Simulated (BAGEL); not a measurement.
# C2H7BF− (SMILES C[BH-](C)F) at B3LYP/6-31G(d) (density fitting with qzvpp-jkfit, spherical functions)

Aim: the energy change on altering one bond length of C2H7BF− at B3LYP/6-31G* (density fitting with qzvpp-jkfit, spherical functions), from 2 runs. 

The calculation is run with BAGEL 1.2.2.

2 further runs of the same task are left out: 1 that didn't finish, 1 set aside as unsound or not needed. Runs told in other sessions of the task aren't counted.

## 1. The molecule

C2H7BF−: 11 atoms, total charge -1, spin state singlet. As SMILES, `C[BH-](C)F`. Geometry: relaxed at GFN2-xTB.

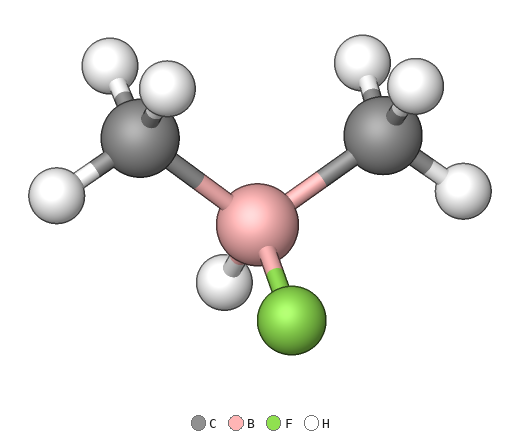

The structure, seen from a chosen angle (carbon grey, boron pink, fluorine green, hydrogen white).

## 2. The energy at B3LYP/6-31G(d) (density fitting with qzvpp-jkfit, spherical functions)

The input, input.json:

```json
{ "bagel" : [

{
  "title" : "molecule",
  "basis" : "6-31gs.json",
  "df_basis" : "qzvpp-jkfit",
  "angstrom" : true,
  "geometry" : [
    { "atom" : "C", "xyz" : [   -0.857260,    0.932850,   -0.555110 ] },
    { "atom" : "B", "xyz" : [   -0.294380,   -0.569160,   -0.174950 ] },
    { "atom" : "C", "xyz" : [    1.063530,   -0.462230,    0.753000 ] },
    { "atom" : "F", "xyz" : [    0.044710,   -1.265440,   -1.414620 ] },
    { "atom" : "H", "xyz" : [   -1.741010,    0.889550,   -1.196270 ] },
    { "atom" : "H", "xyz" : [   -1.137890,    1.489730,    0.342360 ] },
    { "atom" : "H", "xyz" : [   -0.108420,    1.527150,   -1.083330 ] },
    { "atom" : "H", "xyz" : [   -1.156280,   -1.238910,    0.380440 ] },
    { "atom" : "H", "xyz" : [    1.853760,    0.104190,    0.255290 ] },
    { "atom" : "H", "xyz" : [    1.476770,   -1.445540,    0.990730 ] },
    { "atom" : "H", "xyz" : [    0.856450,    0.037810,    1.702470 ] }
  ]
},
{ "title" : "ks", "xc_func" : "b3lyp", "charge" : -1 },
{ "title" : "print", "file" : "orbitals.molden", "orbitals" : true }

]}
```

The basis set 6-31G* is read from a file made from the Basis Set Exchange's data (not shown).

Run with:

```bash
$ BAGEL_NUM_THREADS=1 BAGEL input.json > input.out
```

The log of the run:

```text
* using 1 threads per process

  ===============================================================
  ===============================================================

  *** Geometry ***

  { "atom" : "C", "xyz" : [     -1.619987,      1.762831,     -1.049006 ] },
  { "atom" : "B", "xyz" : [     -0.556298,     -1.075557,     -0.330608 ] },
  { "atom" : "C", "xyz" : [      2.009780,     -0.873488,      1.422964 ] },
  { "atom" : "F", "xyz" : [      0.084490,     -2.391335,     -2.673244 ] },
  { "atom" : "H", "xyz" : [     -3.290032,      1.681006,     -2.260623 ] },
  { "atom" : "H", "xyz" : [     -2.150300,      2.815182,      0.646967 ] },
  { "atom" : "H", "xyz" : [     -0.204884,      2.885895,     -2.047197 ] },
  { "atom" : "H", "xyz" : [     -2.185053,     -2.341201,      0.718927 ] },
  { "atom" : "H", "xyz" : [      3.503099,      0.196891,      0.482428 ] },
  { "atom" : "H", "xyz" : [      2.790691,     -2.731675,      1.872208 ] },
  { "atom" : "H", "xyz" : [      1.618456,      0.071451,      3.217202 ] },

  Number of auxiliary basis functions:      428

  Since a DF basis is specified, we compute 2- and 3-index integrals:
    o Being stored without compression. Storage requirement is 0.017 GB

  Number of basis functions:       70
  Number of electrons      :       33

    * METHOD: MOLECULE                             0.16

  *** Kohn-Sham DFT ***

    * Removing 21071 points whose weight is below 1.00e-10
    * Grid points: 142895

  === Nuclear Repulsion ===
   116.3918192893

       - DIIS with orbital gradients will be used.

  === KS iteration (b3lyp / 6-31gs.json) ===
      0       -175.32989593          0.16479314           0.33
      1       -166.87064713          0.11611715           0.31
      2       -115.90619768          0.33620791           0.31
      3       -162.88157922          0.21664870           0.31
      4       -192.58906821          0.17083759           0.31
      5       -187.43244267          0.18463265           0.31
      6       -187.23165398          0.18425110           0.31
      7       -167.02878181          0.13734691           0.30
      8       -183.52034045          0.18476543           0.31
      9       -188.66206320          0.16837961           0.31
     10       -190.92405825          0.16673285           0.30
     11       -190.33672187          0.17382379           0.31
     12       -189.13084076          0.17967220           0.31
     13       -164.99801966          0.15118726           0.31
     14       -189.46202399          0.17009179           0.31
     15       -197.64346511          0.12968934           0.31
     16       -197.76713124          0.13064731           0.31
     17       -197.58119343          0.13393794           0.31
     18       -197.49889007          0.13498294           0.31
     19       -165.43712852          0.15808527           0.31
     20       -198.66794135          0.11433132           0.31
     21       -202.35940598          0.08533104           0.31
     22       -203.21721764          0.07036572           0.31
     23       -203.95547875          0.05788490           0.31
     24       -204.79158573          0.03174468           0.31
     25       -204.94822634          0.02621091           0.31
     26       -205.18564772          0.00435283           0.32
     27       -205.19091859          0.00160919           0.31
     28       -205.19187875          0.00024548           0.30
     29       -205.19190046          0.00004760           0.30
     30       -205.19190125          0.00001539           0.30
     31       -205.19190134          0.00000226           0.31
     32       -205.19190134          0.00000131           0.31
     33       -205.19190134          0.00000031           0.30
     34       -205.19190134          0.00000007           0.31
     35       -205.19190134          0.00000002           0.30
     36       -205.19190134          0.00000001           0.30
    * SCF iteration converged.

    * Permanent dipole moment:
           (   -0.345375,    -0.485633,    -0.008592) a.u.

    * METHOD: KS                                  12.13

    * METHOD: PRINT                                0.01

  ===============================================================
```

Run time: 13 s. Hardware: 1 thread of Arm Neoverse V2, shared host; peak memory 0.45 GiB.

## 3. The distorted shape at the same level

The input, input.json:

```json
{ "bagel": [

{
  "title": "molecule",
  "basis": "6-31gs.json",
  "df_basis": "qzvpp-jkfit",
  "angstrom": true,
  "geometry": [
    { "atom": "C", "xyz": [   -0.632764,    0.487361,   -1.273061 ] },
    { "atom": "B", "xyz": [   -0.069884,   -1.014649,   -0.892901 ] },
    { "atom": "C", "xyz": [    1.288026,   -0.907719,    0.035049 ] },
    { "atom": "F", "xyz": [    0.269206,   -1.710929,   -2.132571 ] },
    { "atom": "H", "xyz": [   -1.516514,    0.444061,   -1.914221 ] },
    { "atom": "H", "xyz": [   -1.137890,    1.489730,    0.342360 ] },
    { "atom": "H", "xyz": [    0.116076,    1.081661,   -1.801281 ] },
    { "atom": "H", "xyz": [   -0.931784,   -1.684399,   -0.337511 ] },
    { "atom": "H", "xyz": [    2.078256,   -0.341299,   -0.462661 ] },
    { "atom": "H", "xyz": [    1.701266,   -1.891029,    0.272779 ] },
    { "atom": "H", "xyz": [    1.080946,   -0.407679,    0.984519 ] }
  ]
},
{ "title": "ks", "xc_func": "b3lyp", "charge": -1 },
{ "title": "print", "file": "orbitals.molden", "orbitals": true }

]}
```

The basis set 6-31G* is read from a file made from the Basis Set Exchange's data (not shown).

Run with:

```bash
$ BAGEL_NUM_THREADS=1 BAGEL input.json > input.out
```

The log of the run:

```text
* using 1 threads per process

  ===============================================================
  ===============================================================

  *** Geometry ***

  { "atom" : "C", "xyz" : [     -1.195751,      0.920979,     -2.405737 ] },
  { "atom" : "B", "xyz" : [     -0.132062,     -1.917409,     -1.687338 ] },
  { "atom" : "C", "xyz" : [      2.434016,     -1.715340,      0.066233 ] },
  { "atom" : "F", "xyz" : [      0.508726,     -3.233187,     -4.029975 ] },
  { "atom" : "H", "xyz" : [     -2.865796,      0.839154,     -3.617353 ] },
  { "atom" : "H", "xyz" : [     -2.150300,      2.815182,      0.646967 ] },
  { "atom" : "H", "xyz" : [      0.219352,      2.044043,     -3.403928 ] },
  { "atom" : "H", "xyz" : [     -1.760817,     -3.183053,     -0.637803 ] },
  { "atom" : "H", "xyz" : [      3.927335,     -0.644962,     -0.874303 ] },
  { "atom" : "H", "xyz" : [      3.214927,     -3.573527,      0.515478 ] },
  { "atom" : "H", "xyz" : [      2.042692,     -0.770402,      1.860471 ] },

  Number of auxiliary basis functions:      428

  Since a DF basis is specified, we compute 2- and 3-index integrals:
    o Being stored without compression. Storage requirement is 0.017 GB

  Number of basis functions:       70
  Number of electrons      :       33

    * METHOD: MOLECULE                             0.15

  *** Kohn-Sham DFT ***

    * Removing 20157 points whose weight is below 1.00e-10
    * Grid points: 143809

  === Nuclear Repulsion ===
   114.1700382537

       - DIIS with orbital gradients will be used.

  === KS iteration (b3lyp / 6-31gs.json) ===
      0       -174.67327872          0.16255288           0.32
      1       -163.03876785          0.11816298           0.31
      2       -122.82990120          0.27793527           0.30
      3       -175.81690243          0.18143630           0.30
      4       -188.76793311          0.15821859           0.31
      5       -196.34226585          0.13543446           0.31
      6       -191.85019807          0.16455174           0.31
      7       -163.56873957          0.15490355           0.30
      8       -197.30383043          0.10730878           0.31
      9       -203.37723659          0.06545488           0.30
     10       -204.36632344          0.04168579           0.31
     11       -204.78693343          0.02575996           0.31
     12       -204.89572358          0.02114490           0.31
     13       -205.05497245          0.00747312           0.31
     14       -205.07693786          0.00334501           0.31
     15       -205.08165034          0.00035882           0.31
     16       -205.08168982          0.00014950           0.31
     17       -205.08169848          0.00003629           0.31
     18       -205.08169897          0.00000732           0.31
     19       -205.08169898          0.00000378           0.31
     20       -205.08169899          0.00000191           0.31
     21       -205.08169899          0.00000042           0.30
     22       -205.08169899          0.00000009           0.30
     23       -205.08169899          0.00000005           0.31
     24       -205.08169899          0.00000001           0.31
     25       -205.08169899          0.00000000           0.31
    * SCF iteration converged.

    * Permanent dipole moment:
           (   -0.585638,    -0.014295,     0.624887) a.u.

    * METHOD: KS                                   8.72

    * METHOD: PRINT                                0.01

  ===============================================================
```

Wall time 9.3 s (1 thread of Arm Neoverse V2, shared host); peak memory 0.46 GiB.

## 4. Summary of results

At B3LYP/6-31G* (density fitting with qzvpp-jkfit, spherical functions):

```
                                                              quantity          value
                                             first shape: total energy  -205.19190 Eh
                                              first shape: HOMO energy       -0.79 eV
                                              first shape: LUMO energy        8.03 eV
    first shape: HOMO–LUMO gap (to an unbound level, set by the basis)        8.82 eV
                                         distorted shape: total energy  -205.08170 Eh
                                          distorted shape: HOMO energy       -1.16 eV
                                          distorted shape: LUMO energy        3.84 eV
distorted shape: HOMO–LUMO gap (to an unbound level, set by the basis)        5.01 eV
     energy change with the C1–H6 bond stretched from 1.093 to 1.967 Å       2.999 eV
```

With the C1–H6 bond stretched from 1.093 to 1.967 Å the energy rises by 3.00 eV (289 kJ/mol). The first shape isn't relaxed at this level, so the change isn't measured from a minimum.
